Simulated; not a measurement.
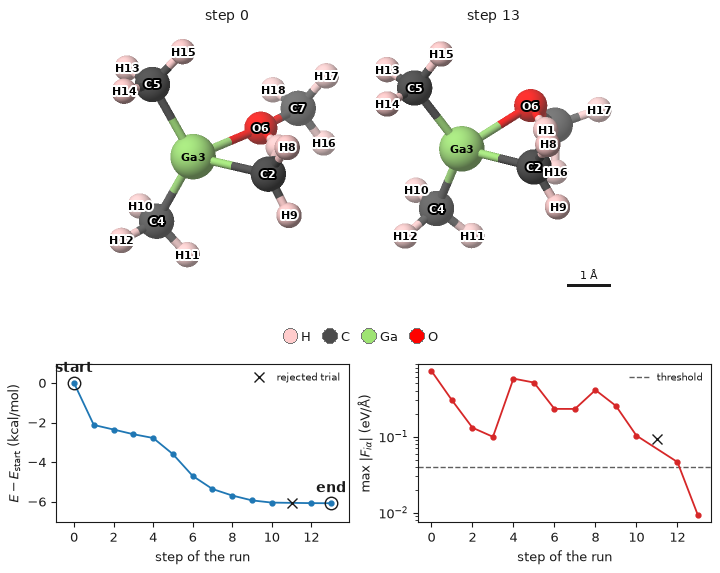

First and last geometry of a constrained relaxation of C4H12GaO (multiplicity 2), with the history of the run. A ball-and-stick model, seen at a tilt.

The reaction that was planned forms H1–O6 and breaks H1–C2 (atoms numbered from 1 in input order).

All numbers below come from UKS PBE0-D4/def2-SVP. (held fixed: the distance between atoms 1 (H) and 6 (O), the distance between atoms 1 (H) and 2 (C), counting from 1; force threshold 0.04 eV/Å; at most 150 steps)

**What do the curves and the structures tell?**

It converged. H16 moves most after the best rigid fit: 1.11 Å. Largest moves by element: H 1.11 Å, O 0.59 Å, C 0.51 Å, Ga 0.20 Å. Some distances before and after: Ga3–C4 2.036 → 1.973 Å, C2–Ga3 2.063 → 2.040 Å, Ga3–O6 2.161 → 2.176 Å, C2–H8 1.090 → 1.101 Å. Among the angles between lasting bonds that change: Ga3–O6–C7 171.1° → 123.3°, H1–O6–C7 119.1° → 112.1°, Ga3–C4–H12 112.4° → 110.2°. Over 12 accepted moves (13 points after the start) the energy falls by 6.08 kcal/mol. The largest force component left free by the constraints goes from 0.73 to 0.0093 eV/Å. The line search rejected the trial step at point 11 of the run, counted from 0. The run took about 21 s of wall time on a shared GPU.

```csv
step,"E − E(0), kcal/mol","largest force component, eV/Å",note
0,0.00,0.7300,
1,-2.12,0.3010,
2,-2.35,0.1310,
3,-2.59,0.0995,
4,-2.78,0.5795,
5,-3.59,0.5145,
6,-4.70,0.2317,
7,-5.36,0.2314,
8,-5.69,0.4101,
9,-5.93,0.2537,
10,-6.04,0.1031,
11,-6.04,0.0940,rejected
12,-6.07,0.0464,
13,-6.08,0.0093,
```

Hardware: one NVIDIA H100 GPU, with 4 threads of AMD EPYC 7R13. The host and GPU were shared, and the program was a development build.
